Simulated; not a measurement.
A series of calculations on CH₄OSSi

Part 1: Relaxation

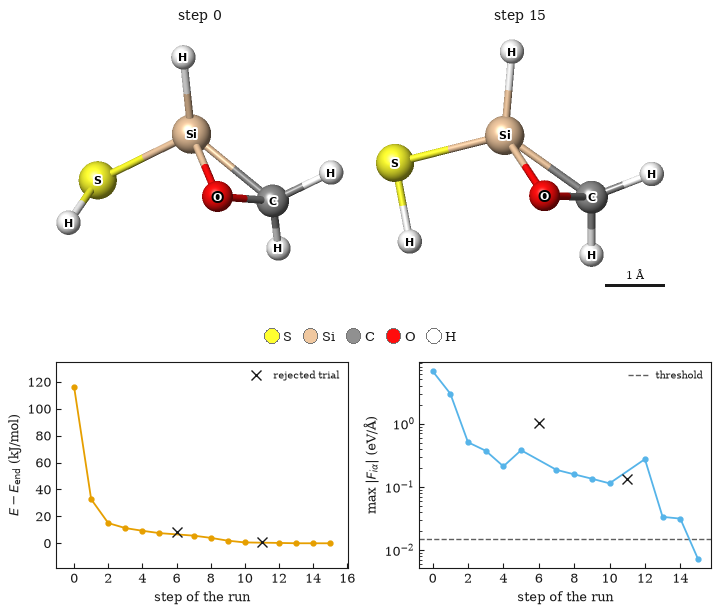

First and last geometry of a relaxation of CH₄OSSi, with the history of the run. The picture is a ball-and-stick view, seen at a tilt.

The run was meant to prepare an end point of a later path (torsion) calculation, from a guessed geometry; whether the relaxed structure still is that end point isn't judged here.

The calculation used RKS BLYP/STO-3G. Settings: no spin polarisation; force threshold 0.015 eV/Å; at most 40 steps.

Did the run converge, and what did it change?

It converged. An H atom moves most after the best rigid fit: 0.80 Å. Largest moves by element: H 0.80 Å, S 0.61 Å, O 0.34 Å, Si 0.28 Å, C 0.07 Å. Some distances before and after: C–O 1.377 → 1.542 Å, O–Si 1.650 → 1.756 Å, S–Si 2.065 → 2.141 Å, C–H 1.052 → 1.114 Å. Among the angles between lasting bonds that change: S–Si–O 108.2° → 120.7°, O–Si–H 105.4° → 117.1°, S–Si–C 113.8° → 124.8°. After 13 accepted moves (15 points after the start) the energy has fallen by 116.4 kJ/mol. The largest force component goes from 6.8 to 0.0073 eV/Å. The line search rejected the trial steps at points 6, 11 of the run, counted from 0. The run took 31 s on 1 thread of AMD EPYC 7R43 64-Core Processor (Zen 3) (shared host), peak memory 0.15 GiB.

Limits of the set-up: STO-3G is a minimal basis, so the numbers are rough.

Part 2: Relaxation

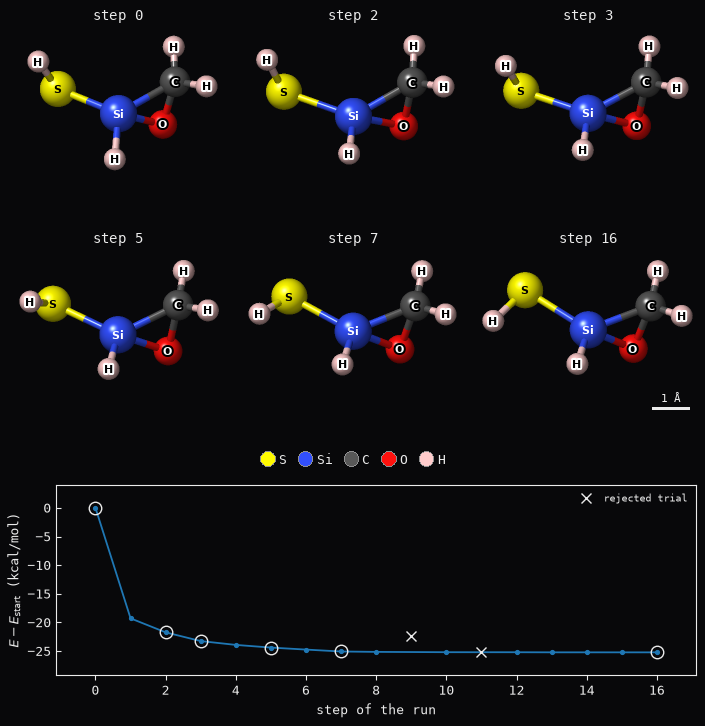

Frames of a relaxation of CH$_{4}$OSSi, marked on the history of the run. A ball-and-stick model, seen at a tilt.

The run was meant to prepare an end point of a later path (torsion) calculation, from a guessed geometry; whether the relaxed structure still is that end point isn't judged here.

These are results of RKS BLYP/STO-3G, not measurements.

Input file:
```yaml
crystal:
  periodic: [false, false, false]
  atoms:
    - { symbol: S, position_ang: [-1.8355, 0.4858, -1.0354] }
    - { symbol: Si, position_ang: [0.0883, 0.7018, -0.3153] }
    - { symbol: C, position_ang: [0.6561, 2.42515, -0.24473] }
    - { symbol: O, position_ang: [0.92419, 1.66554, -1.36135] }
    - { symbol: H, position_ang: [-2.4483, 0.3045, 0.1297] }
    - { symbol: H, position_ang: [0.948, -0.5106, -0.11578] }
    - { symbol: H, position_ang: [-0.04106, 3.21298, -0.22401] }
    - { symbol: H, position_ang: [1.57656, 2.61266, 0.42307] }
basis:
  gaussian: { orbitals: STO-3G }
hamiltonian:
  xc: blyp
relax:
  f_tol: 0.015
  max_steps: 40
```

Run as
```bash
dft run input.yaml --threads 1 --pin off --max-ram 2048MiB --backend cpu --events-out ev --progress --plain --runs-dir out
```

**What happens along the run?**

Over 14 accepted moves (16 points after the start) the energy falls by 25.2 kcal/mol. Largest force component: 6.8 eV/Å at the start, 0.0046 eV/Å at the end. The line search rejected the trial steps at points 9, 11 of the run, counted from 0. The forces were under the threshold at step 13 (counted from 0), but the run went on from there. The atom that moves furthest after the best rigid fit is H5 (1.07 Å). By element the largest moves are H 1.07 Å, S 0.64 Å, Si 0.22 Å, O 0.18 Å, C 0.17 Å. Some distances before and after: C3–O4 1.377 → 1.539 Å, Si2–O4 1.650 → 1.757 Å, S1–Si2 2.065 → 2.148 Å, C3–H7 1.052 → 1.115 Å. Bond angles that change, for instance: S1–Si2–O4 108.2° → 119.6°, O4–Si2–H6 105.4° → 116.3°, O4–C3–H7 123.9° → 114.2°. From step 0 to 2: S1 moves most (0.26 Å), energy −21.7 kcal/mol. From step 2 to 3: H5 moves most (0.20 Å), energy −1.52 kcal/mol. From step 3 to 5: H5 moves most (0.39 Å), energy −1.13 kcal/mol. From step 5 to 7: H5 moves most (0.39 Å), energy −0.69 kcal/mol. From step 7 to 16: H5 moves most (0.26 Å), energy −0.15 kcal/mol.

Limits of the set-up: STO-3G is a minimal basis, so the numbers are rough.

Part 3: Path

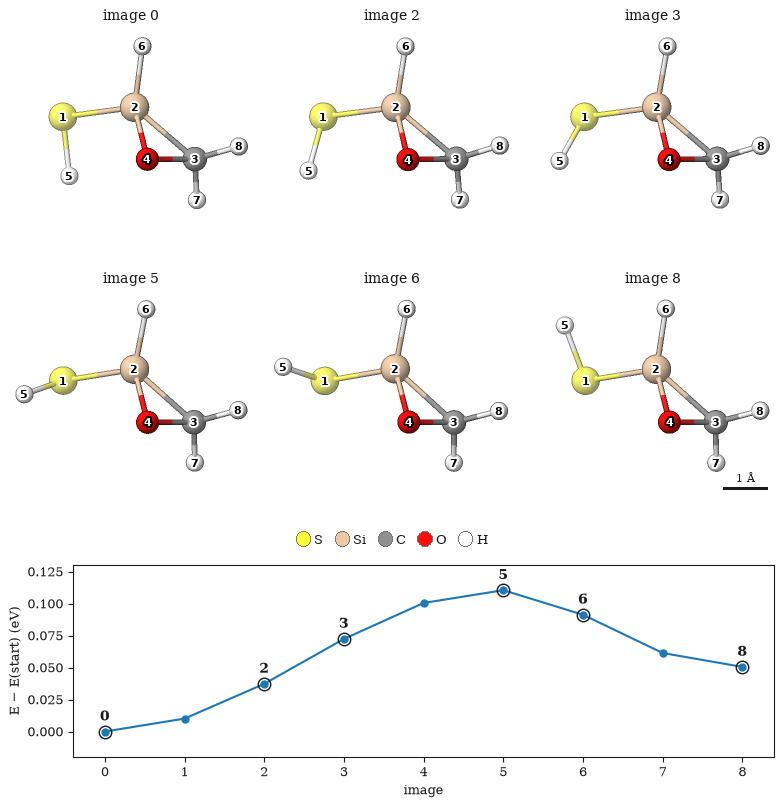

A nudged-elastic-band calculation for CH$_{4}$OSSi. Images are numbered from 0 (start) to 8 (end). The picture is a ball-and-stick view, seen at a tilt.

Method: RKS BLYP/STO-3G. Run with 7 movable images; climbing image; force threshold 0.03 eV/Å; iteration limit 60; starting path through a guess of the saddle point.

Q: What happens along the path, and what is the barrier?

A: Forward barrier 0.110 eV, backward barrier 0.060 eV, with image 5 at the top; the reaction energy is +0.051 eV. The motion is a rotation about the S1–Si2 bond by about 165°. No bond forms or breaks between the ends. Among the angles between lasting bonds that change up to the highest image: S1–Si2–H6 110.5° → 115.6°, C3–Si2–H6 120.5° → 117.8°. The band converged in 18 iterations, with a climbing image at the top.

Limits of the set-up: STO-3G is a minimal basis, so the numbers are rough.

The run took 2.7 min on 1 thread of AMD EPYC 7R43 64-Core Processor (Zen 3) (shared host), peak memory 0.1 GiB.
